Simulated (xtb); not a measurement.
**Run report: Si$_{2}$H$_{4}$Cl$_{2}$O, geometry relaxation (part 1 of 4)**

The run: geometry relaxation of Si$_{2}$H$_{4}$Cl$_{2}$O, SMILES [SiH3]O[SiH](Cl)Cl. Method and program: GFN2-xTB (xtb 6.7.1 later snapshot).

The geometry comes from this level: PBE0-D4/def2-TZVP.

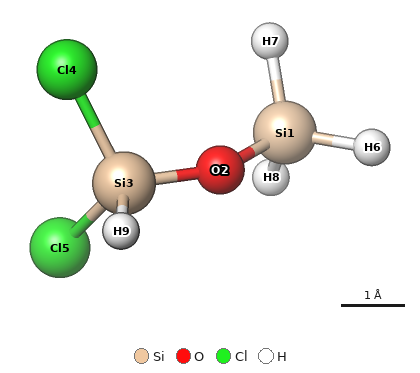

Figure 1. The starting structure (ball-and-stick view, seen at a tilt; atoms are numbered from 1 in the order of the input).

Key numbers:

| quantity | value |
| --- | --- |
| outcome | converged |
| electrons treated | 32 |
| total energy | −18.870325 hartree |
| dispersion energy | −0.007899 hartree |
| basis functions | 48 |
| HOMO | −11.78 eV |
| LUMO | −5.77 eV |
| dipole moment | 2.18 D |
| hardware | 1 thread of Arm Neoverse V2, 24 GiB of memory available, shared host |
| peak memory | 0.074 GiB |

Input (struc.xyz):
```
9
start
Si    -1.49970    -0.52320     0.02000
O     -0.21960     0.50050    -0.15970
Si     1.37600     0.68020    -0.08680
Cl     2.02890     0.36130     1.81800
Cl     2.28750    -0.66890    -1.31450
H     -2.72840     0.26180    -0.23800
H     -1.51490    -1.06220     1.40160
H     -1.38540    -1.63450    -0.95520
H      1.74420     2.03890    -0.50280
```

Launch command:
```bash
xtb --opt vtight --parallel 1 -- struc.xyz > out.txt
```

Output:
```
* xtb version 6.7.1
   ID    Z sym.   atoms
    1   14 Si     1, 3
    2    8 O      2
    3   17 Cl     4, 5
    4    1 H      6-9

           -------------------------------------------------
          |                Calculation Setup                |
           -------------------------------------------------

          program call               : xtb --opt vtight --parallel 1 -- struc.xyz
          coordinate file            : struc.xyz
          omp threads                :                     1

           -------------------------------------------------
          |                 G F N 2 - x T B                 |
           -------------------------------------------------

      * Hamiltonian:
        H0-scaling (s, p, d)           1.850000    2.230000    2.230000
        zeta-weighting                 0.500000
      * Dispersion:
        s8                             2.700000
        a1                             0.520000
        a2                             5.000000
        s9                             5.000000
      * Repulsion:
        kExp                           1.500000    1.000000
        rExp                           1.000000
      * Coulomb:
        alpha                          2.000000
        third order                    shell-resolved
        anisotropic                    true
        a3                             3.000000
        a5                             4.000000
        cn-shift                       1.200000
        cn-exp                         4.000000
        max-rad                        5.000000

          ...................................................
          :                      SETUP                      :
          :.................................................:
          :  # basis functions                  48          :
          :  # atomic orbitals                  44          :
          :  # shells                           18          :
          :  # electrons                        32          :
          :  max. iterations                   250          :
          :  Hamiltonian                  GFN2-xTB          :
          :  restarted?                      false          :
          :  GBSA solvation                  false          :
          :  PC potential                    false          :
          :  electronic temp.          300.0000000     K    :
          :  accuracy                    1.0000000          :
          :  -> integral cutoff          0.2500000E+02      :
          :  -> integral neglect         0.1000000E-07      :
          :  -> SCF convergence          0.1000000E-05 Eh   :
          :  -> wf. convergence          0.1000000E-03 e    :
          :  Broyden damping             0.4000000          :
          :  net charge                          0          :
          :  unpaired electrons                  0          :
          ...................................................

 iter      E             dE          RMSdq      gap      omega  full diag
   1    -18.7757759 -0.187758E+02  0.880E+00    7.11       0.0  T
   2    -18.9220725 -0.146297E+00  0.505E+00    5.63       1.0  T
   3    -18.9252795 -0.320706E-02  0.293E+00    5.96       1.0  T
   4    -18.9274061 -0.212658E-02  0.170E+00    5.78       1.0  T
   5    -18.9372073 -0.980125E-02  0.614E-01    5.98       1.0  T
   6    -18.9373365 -0.129188E-03  0.202E-01    6.02       1.0  T
   7    -18.9373565 -0.199565E-04  0.871E-02    6.01       1.0  T
   8    -18.9373719 -0.153943E-04  0.454E-02    6.03       1.0  T
   9    -18.9373737 -0.186260E-05  0.420E-02    6.02       1.0  T
  10    -18.9373801 -0.638061E-05  0.185E-02    6.02       1.8  T
  11    -18.9373813 -0.114363E-05  0.678E-03    6.03       4.9  T
  12    -18.9373813 -0.344362E-07  0.334E-03    6.03      10.0  T
  13    -18.9373813 -0.120948E-07  0.853E-04    6.03      39.1  T
  14    -18.9373813 -0.289337E-08  0.270E-04    6.03     123.3  T

   *** convergence criteria satisfied after 14 iterations ***

         #    Occupation            Energy/Eh            Energy/eV
      -------------------------------------------------------------
         1        2.0000           -1.0674503             -29.0468
       ...           ...                  ...                  ...
        10        2.0000           -0.4686924             -12.7538
        11        2.0000           -0.4477221             -12.1831
        12        2.0000           -0.4429688             -12.0538
        13        2.0000           -0.4397064             -11.9650
        14        2.0000           -0.4367811             -11.8854
        15        2.0000           -0.4353205             -11.8457
        16        2.0000           -0.4351826             -11.8419 (HOMO)
        17                         -0.2136535              -5.8138 (LUMO)
        18                         -0.2044003              -5.5620
        19                         -0.1899064              -5.1676
        20                         -0.1716550              -4.6710
        21                         -0.1615647              -4.3964
       ...                                ...                  ...
        44                          0.8737698              23.7765
      -------------------------------------------------------------
                  HL-Gap            0.2215291 Eh            6.0281 eV
             Fermi-level           -0.3244180 Eh           -8.8279 eV

 SCC (total)                   0 d,  0 h,  0 min,  0.008 sec
 SCC setup                      ...        0 min,  0.000 sec (  0.832%)
 Dispersion                     ...        0 min,  0.000 sec (  0.324%)
 classical contributions        ...        0 min,  0.000 sec (  0.077%)
 integral evaluation            ...        0 min,  0.001 sec ( 13.152%)
 iterations                     ...        0 min,  0.005 sec ( 62.215%)
 molecular gradient             ...        0 min,  0.002 sec ( 22.418%)
 printout                       ...        0 min,  0.000 sec (  0.847%)

         :::::::::::::::::::::::::::::::::::::::::::::::::::::
         ::                     SUMMARY                     ::
         :::::::::::::::::::::::::::::::::::::::::::::::::::::
         :: total energy             -18.866547642567 Eh    ::
         :: gradient norm              0.029986964986 Eh/a0 ::
         :: HOMO-LUMO gap              6.028112294765 eV    ::
         ::.................................................::
         :: SCC energy               -18.937368637237 Eh    ::
         :: -> isotropic ES            0.059247543289 Eh    ::
         :: -> anisotropic ES         -0.000698261963 Eh    ::
         :: -> anisotropic XC         -0.000516104728 Eh    ::
         :: -> dispersion             -0.007914806469 Eh    ::
         :: repulsion energy           0.070820994670 Eh    ::
         :: add. restraining           0.000000000000 Eh    ::
         :: total charge              -0.000000000000 e     ::
         :::::::::::::::::::::::::::::::::::::::::::::::::::::

      -----------------------------------------------------------
     |                   =====================                   |
     |                        A N C O P T                        |
     |                   =====================                   |
     |               Approximate Normal Coordinate               |
     |                Rational Function Optimizer                |
      -----------------------------------------------------------

          ...................................................
          :                      SETUP                      :
          :.................................................:
          :   optimization level         verytight          :
          :   max. optcycles                   200          :
          :   ANC micro-cycles                  20          :
          :   degrees of freedom                21          :
          :.................................................:
          :   RF solver                   davidson          :
          :   write xtbopt.log                true          :
          :   linear?                        false          :
          :   energy convergence         0.1000000E-06 Eh   :
          :   grad. convergence          0.2000000E-03 Eh/α :
          :   maximum RF displ.          1.0000000          :
          :   Hlow (freq-cutoff)         0.1000000E-01      :
          :   Hmax (freq-cutoff)         5.0000000          :
          :   S6 in model hess.         20.0000000          :
          ...................................................

generating ANC from exact Hessian ...
Using Lindh-Hessian (1995)
 Shifting diagonal of input Hessian by    1.0433770957012442E-002
 Lowest  eigenvalues of input Hessian
    0.010000    0.010242    0.000000    0.000000    0.000000    0.000000
    0.000000    0.000000    0.014999    0.018401    0.021307    0.028557
    0.029124    0.030502    0.035498    0.039103    0.058600    0.070660
 Highest eigenvalues
    0.402625    0.557693    0.570454    0.646464    0.994221    2.104951

........................................................................
.............................. CYCLE    1 ..............................
........................................................................

 iter      E             dE          RMSdq      gap      omega  full diag
   1    -18.9373813 -0.189374E+02  0.129E-04    6.03       0.0  T
   2    -18.9373813 -0.459686E-10  0.582E-05    6.03     572.5  T
   3    -18.9373813 -0.688516E-11  0.419E-05    6.03     796.2  T
     SCC iter.                  ...        0 min,  0.001 sec
     gradient                   ...        0 min,  0.002 sec
 * total energy  :   -18.8665476 Eh     change       -0.9555379E-10 Eh
   gradient norm :     0.0299870 Eh/α   predicted     0.0000000E+00 (-100.00%)
   displ. norm   :     0.2516771 α      lambda       -0.4400334E-02
   maximum displ.:     0.1410053 α      in ANC's #8, #7, #10, ...

........................................................................
.............................. CYCLE    2 ..............................
........................................................................

 iter      E             dE          RMSdq      gap      omega  full diag
   1    -18.9481184 -0.189481E+02  0.750E-01    6.01       0.0  T
   2    -18.9481736 -0.552229E-04  0.464E-01    6.03       1.0  T
   3    -18.9481832 -0.958156E-05  0.131E-01    6.03       1.0  T
   4    -18.9481992 -0.160237E-04  0.664E-02    6.04       1.0  T
   5    -18.9482050 -0.574452E-05  0.575E-02    6.04       1.0  T
   6    -18.9482090 -0.403934E-05  0.317E-02    6.04       1.1  T
   7    -18.9482099 -0.926860E-06  0.209E-02    6.04       1.6  T
   8    -18.9482109 -0.982794E-06  0.551E-03    6.04       6.0  T
   9    -18.9482109 -0.330212E-07  0.124E-03    6.04      26.8  T
  10    -18.9482109 -0.836000E-09  0.699E-04    6.04      47.7  T
  11    -18.9482109 -0.745139E-09  0.299E-04    6.04     111.6  T
     SCC iter.                  ...        0 min,  0.003 sec
     gradient                   ...        0 min,  0.002 sec
 * total energy  :   -18.8694254 Eh     change       -0.2877711E-02 Eh
   gradient norm :     0.0087771 Eh/α   predicted    -0.2339528E-02 ( -18.70%)
   displ. norm   :     0.1602486 α      lambda       -0.8166131E-03
   maximum displ.:     0.1025064 α      in ANC's #7, #8, #10, ...

........................................................................
.............................. CYCLE    3 ..............................
........................................................................

 iter      E             dE          RMSdq      gap      omega  full diag
   1    -18.9520021 -0.189520E+02  0.473E-01    6.02       0.0  T
   2    -18.9520115 -0.937835E-05  0.311E-01    6.03       1.0  T
   3    -18.9520088  0.276731E-05  0.607E-02    6.04       1.0  T
   4    -18.9520168 -0.803581E-05  0.342E-02    6.04       1.0  T
   5    -18.9520174 -0.624830E-06  0.263E-02    6.04       1.3  T
   6    -18.9520178 -0.373865E-06  0.114E-02    6.04       2.9  T
   7    -18.9520179 -0.860391E-07  0.804E-03    6.04       4.1  T
   8    -18.9520180 -0.961350E-07  0.181E-03    6.04      18.4  T
   9    -18.9520180 -0.395929E-08  0.785E-04    6.04      42.5  T
  10    -18.9520180 -0.755254E-09  0.472E-04    6.04      70.6  T
     SCC iter.                  ...        0 min,  0.003 sec
     gradient                   ...        0 min,  0.002 sec
 * total energy  :   -18.8699074 Eh     change       -0.4820555E-03 Eh
   gradient norm :     0.0046064 Eh/α   predicted    -0.4187916E-03 ( -13.12%)
   displ. norm   :     0.0772290 α      lambda       -0.1179442E-03
   maximum displ.:     0.0499818 α      in ANC's #4, #7, #8, ...

........................................................................
.............................. CYCLE    4 ..............................
........................................................................

 iter      E             dE          RMSdq      gap      omega  full diag
   1    -18.9525080 -0.189525E+02  0.181E-01    6.04       0.0  T
   2    -18.9525090 -0.103747E-05  0.123E-01    6.04       1.0  T
   3    -18.9525091 -0.136890E-06  0.170E-02    6.04       2.0  T
   4    -18.9525094 -0.299588E-06  0.100E-02    6.04       3.3  T
   5    -18.9525096 -0.197085E-06  0.383E-03    6.04       8.7  T
   6    -18.9525097 -0.206872E-07  0.231E-03    6.04      14.4  T
   7    -18.9525097 -0.729205E-08  0.124E-03    6.04      26.9  T
   8    -18.9525097 -0.240029E-08  0.553E-04    6.04      60.3  T
   9    -18.9525097 -0.526235E-09  0.305E-04    6.04     109.3  T
     SCC iter.                  ...        0 min,  0.003 sec
     gradient                   ...        0 min,  0.002 sec
 * total energy  :   -18.8699932 Eh     change       -0.8577274E-04 Eh
   gradient norm :     0.0036628 Eh/α   predicted    -0.5932365E-04 ( -30.84%)
   displ. norm   :     0.0956915 α      lambda       -0.9492207E-04
   maximum displ.:     0.0791293 α      in ANC's #4, #7, #8, ...

........................................................................
.............................. CYCLE    5 ..............................
........................................................................
```

Cost: the xtb run behind this (9 atoms in its input) needed 0.1 s on one thread of Arm Neoverse V2. The machine was shared with other jobs, which can slow a run.
